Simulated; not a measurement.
# C₂H₅AlO (SMILES [OH][Al]1[CH2][CH2]1): what the fields show

Input

```
crystal:
  periodic: [false, false, false]
  atoms:
    - {symbol: O, position_ang: [-0.446362, 1.463254, -2.087370]}
    - {symbol: Al, position_ang: [-0.117510, 0.519615, -0.728164]}
    - {symbol: C, position_ang: [1.005663, -0.111495, 0.649505]}
    - {symbol: C, position_ang: [-0.491950, -0.726277, 0.645547]}
    - {symbol: H, position_ang: [-1.289957, 1.472104, -2.536696]}
    - {symbol: H, position_ang: [1.785500, -0.854083, 0.486949]}
    - {symbol: H, position_ang: [1.237699, 0.471672, 1.539505]}
    - {symbol: H, position_ang: [-0.523985, -1.802259, 0.479122]}
    - {symbol: H, position_ang: [-1.070598, -0.478730, 1.534501]}
basis:
  gaussian: {orbitals: def2-TZVPP}
hamiltonian: {xc: pbe0, dispersion: d4}
output: {orbitals: {seedname: orbitals}}
```

Launched as:

```sh
dft run in.yaml --threads 2 --pin off --events-out ev --progress --plain --max-ram 4352MiB
```

Geometry: PBE0-D4/def2-TZVP.

These are results of RKS PBE0-D4/def2-TZVPP, not measurements.

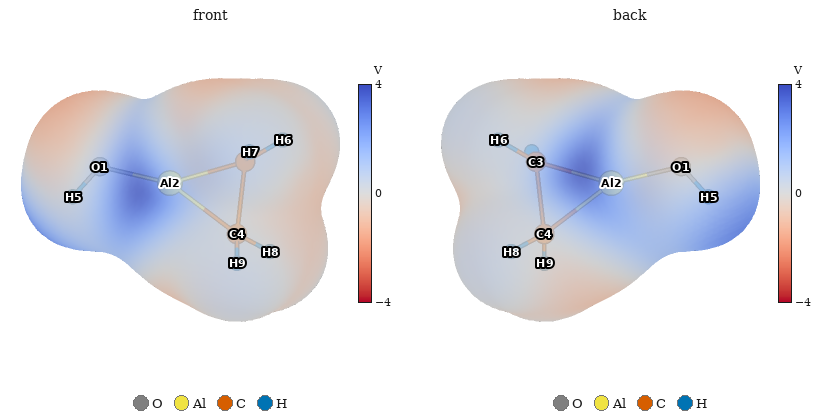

Figure 1. The molecular electrostatic potential painted on the density surface at 0.002 e/bohr³, seen from the front and from behind; red is negative and blue positive.

Which sites attract a positive test charge, and which a negative one?

Answer. A positive charge is drawn to the negative regions and a negative charge to the positive ones. The most negative region (about −1.3 V) lies over O1, the most positive (about +3.5 V) over Al2. O1 is a likely acceptor of a hydrogen bond.

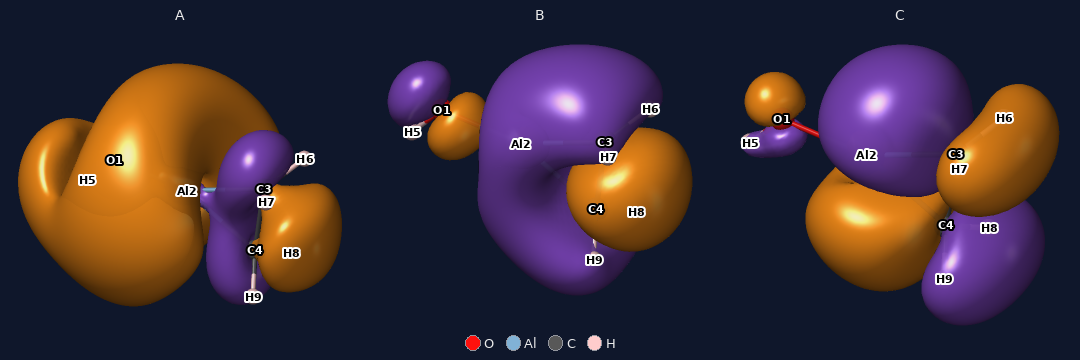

Figure 2. Three frontier orbitals at ±0.06 Å⁻³ᐟ² (orange and purple are the two phases), in no order.

Which picture is the HOMO−1, the HOMO and the LUMO?

Answer. B is the HOMO−1 (−7.89 eV). Its weight (Hirshfeld) is mainly on C3 (about 35 %), C4 (about 35 %) and Al2 (about 20 %). C is the HOMO (−5.92 eV). Its weight (Hirshfeld) is mainly on C4 (about 30 %), C3 (about 30 %) and Al2 (about 25 %). A is the LUMO (−0.77 eV). By Hirshfeld shares it lies mainly on Al2 (about 55 %), O1 (about 10 %), C4 (about 10 %), H5 (about 10 %) and C3 (about 10 %).

What is the HOMO–LUMO gap?

Answer. 5.15 eV between the orbital energies.

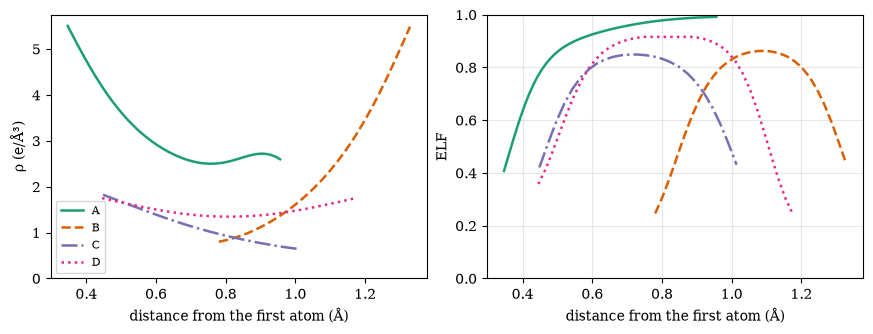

Figure 3. Total electron density and ELF along straight lines between neighbouring atoms. The curves leave out the atomic cores.

Which curve belongs to which contact (Al–O, C–Al, C–C and O–H)? The first atom named is at distance zero.

Answer. Curve A: O–H (0.96 Å): the density is about 3.8 e/Å³ at the midpoint; the ELF climbs to about 1 towards the hydrogen, as it does in any bond to H (a covalent bond by its length). Curve B: Al–O (1.69 Å): ρ is about 0.93 e/Å³ halfway; the ELF peaks at about 0.85 in the valence shell of O, 0.6 Å from its nucleus, and is about 0.45 at the midpoint. Curve C: C–Al (1.89 Å): ρ is about 0.71 e/Å³ halfway; the ELF peaks at about 0.85 in the valence shell of C, 0.7 Å from its nucleus, and is about 0.65 at the midpoint. Curve D: C–C (1.62 Å): the density is about 1.3 e/Å³ at the midpoint; the ELF peaks at about 0.90 between the atoms: a shared electron pair.

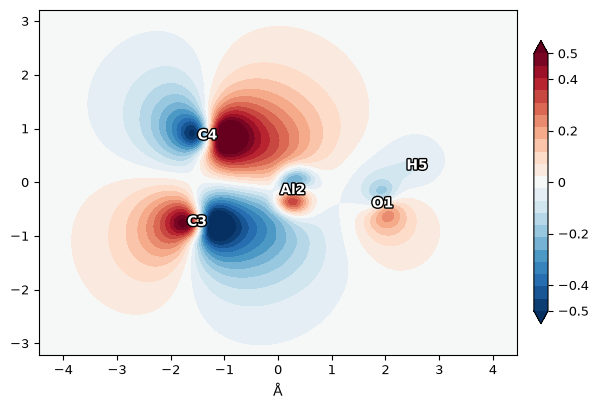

Figure 4. The HOMO on the plane of atoms Al2, C3 and C4 (values in Å⁻³ᐟ²; the overall sign is arbitrary).

Where does this orbital lie, and at what energy?

Answer. Its weight (Hirshfeld) is mainly on C4 (about 30 %), C3 (about 30 %) and Al2 (about 25 %). Its energy is −5.92 eV.

The PBE0-D4/def2-TZVPP single point behind this (9 atoms in its input) took 1.3 s of wall time on 2 threads of AMD EPYC 9R45. The host was shared, so the time is rough. The program was a development build.
